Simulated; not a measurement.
```yaml
atoms:
  - { symbol: Al, position_ang: [-0.1162, -0.8153, -0.4850] }
  - { symbol: C, position_ang: [0.2220, 2.1966, 0.8245] }
  - { symbol: C, position_ang: [-1.6640, -1.0334, 0.6875] }
  - { symbol: C, position_ang: [1.7116, -1.2872, 0.0237] }
  - { symbol: H, position_ang: [0.0389, 2.0424, -0.2407] }
  - { symbol: N, position_ang: [-0.3960, -0.2518, -2.1463] }
  - { symbol: H, position_ang: [-0.7079, 2.0722, 1.3786] }
  - { symbol: H, position_ang: [0.9635, 1.4823, 1.1861] }
  - { symbol: H, position_ang: [0.6042, 3.2062, 0.9746] }
  - { symbol: H, position_ang: [-2.5319, -0.4642, 0.3432] }
  - { symbol: H, position_ang: [-1.4425, -0.7178, 1.7114] }
  - { symbol: H, position_ang: [-1.9683, -2.0843, 0.7430] }
  - { symbol: H, position_ang: [1.9172, -2.3409, -0.1951] }
  - { symbol: H, position_ang: [2.4564, -0.6979, -0.5189] }
  - { symbol: H, position_ang: [1.8903, -1.1479, 1.0939] }
  - { symbol: H, position_ang: [-1.2964, -0.0214, -2.5342] }
  - { symbol: H, position_ang: [0.3189, -0.1378, -2.8464] }
```

The product side of a reaction path; geometry: PBE0-D4/def2-TZVP.

Level of theory: RKS PBE0-D4/def2-TZVPP.

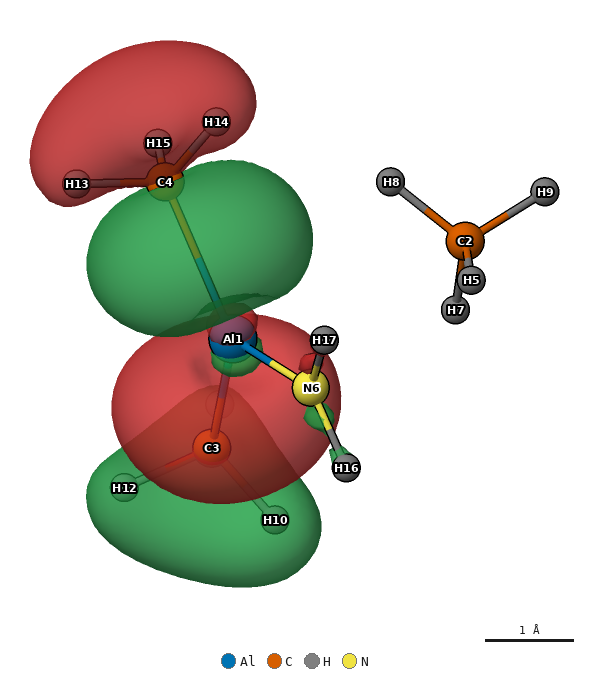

C2H8AlN···CH4. The HOMO−1 at ±0.08 Å⁻³ᐟ² (green and red are the two phases), seen at a tilt.

What is the character of this orbital?

By Hirshfeld shares it lies mainly on C3 (about 30 %), C4 (about 30 %) and Al1 (about 20 %). Its energy is −7.51 eV.

Run time: the PBE0-D4/def2-TZVPP run behind this (17 atoms in its input) took 3.4 s of wall time on 8 threads of virtual AMD Turin. The command was `dft run in.yaml --threads 8 --pin off --events-out ev --progress --plain --max-ram 19148MiB`. The host was shared with other jobs. The program was a development build.
